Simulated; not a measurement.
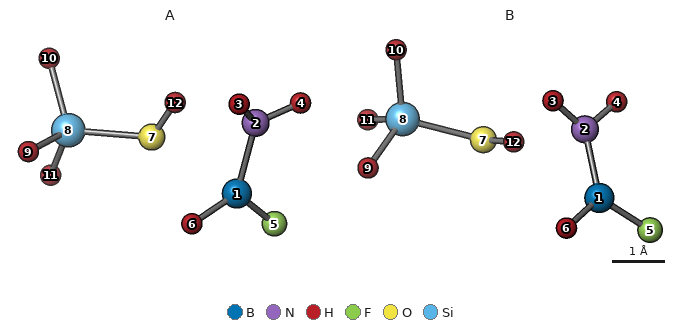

Two geometries of BSiNH$_{7}$OF, drawn at one scale. One is the start of a relaxation, the other its converged end. The picture is a ball-and-stick view, seen from a free direction.

All numbers below come from RHF/6-31G*. Settings: no spin polarisation; force threshold 0.03 eV/Å; at most 50 steps.

### Which one is relaxed?

Structure B is the relaxed one. The run was meant to prepare an end point of a later path (reaction) calculation, from a guessed geometry; whether the relaxed structure still is that end point isn't judged here. The largest move after the best rigid fit is that of H11, 1.20 Å. By element the largest moves are H 1.20 Å, F 1.10 Å, B 0.70 Å, O 0.63 Å, N 0.32 Å, Si 0.26 Å. Some distances before and after: B1–N2 1.478 → 1.403 Å, O7–H12 0.971 → 0.950 Å, O7–Si8 1.647 → 1.641 Å. The energy falls by 0.212 eV in 29 accepted moves (32 points after the start). The largest force component goes from 2.1 to 0.01 eV/Å. The line search rejected the trial steps at points 10, 30, 31 of the run, counted from 0. The forces were under the threshold at step 18 (counted from 0), but the run went on from there. The run took 97 s on 1 thread of Arm Neoverse V1, on a shared host, peak memory 0.17 GiB.

Limits of the set-up: the start holds two separate molecules, 2.3 Å apart at their closest, whose relative position is a soft coordinate and is computed without a dispersion correction; Hartree-Fock leaves out electron correlation.
